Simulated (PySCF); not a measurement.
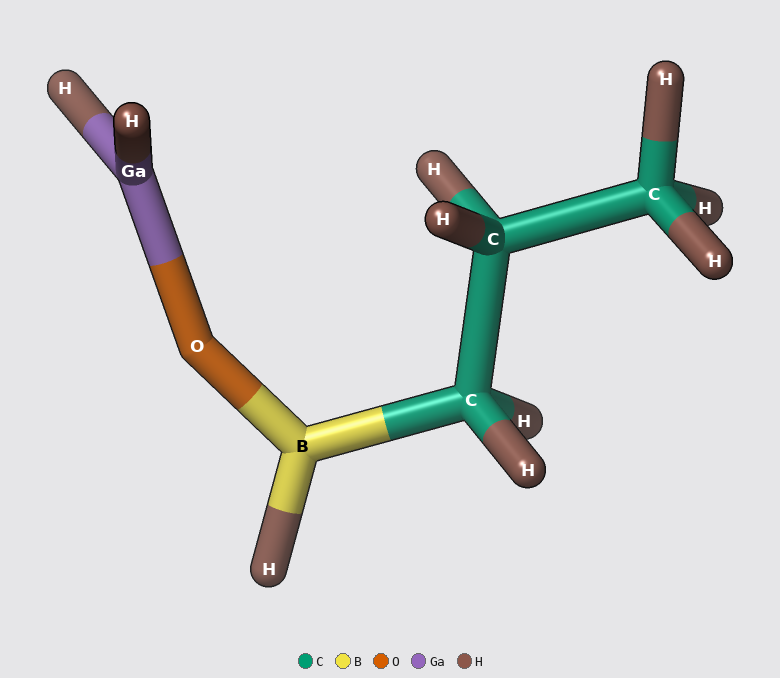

Computed geometry: GFN2-xTB optimisation. No frequency run is at hand to confirm it as a minimum. Properties computed with PBE0/def2-SVPD, gas phase (PySCF 2.14.0). Excitations: vertical, linear response.

What does the calculation give?

The species is C₃H₁₀BGaO (`CCCB[O][GaH2]`).
- dipole moment: 1.33 D
- HOMO energy (Kohn–Sham orbital): −7.56 eV
- LUMO energy (Kohn–Sham orbital): −1.30 eV
- HOMO–LUMO gap: 6.26 eV
- mean static polarisability: 82.7 bohr³
- lowest vertical singlet excitation: 5.28 eV
- its oscillator strength: 0.062

The geometry is semi-empirical. Around B, Ga such bond lengths and angles can be off by a tenth of an ångström or more and by several degrees, and values that hang on the shape move with them.

Time and hardware: the TDDFT PBE0/def2-SVPD run behind this (16 atoms in its input) took 26 s (wall time) on one thread of Intel Xeon 6975P-C, with a peak memory of 0.9 GiB. The host was shared, so the time is rough.
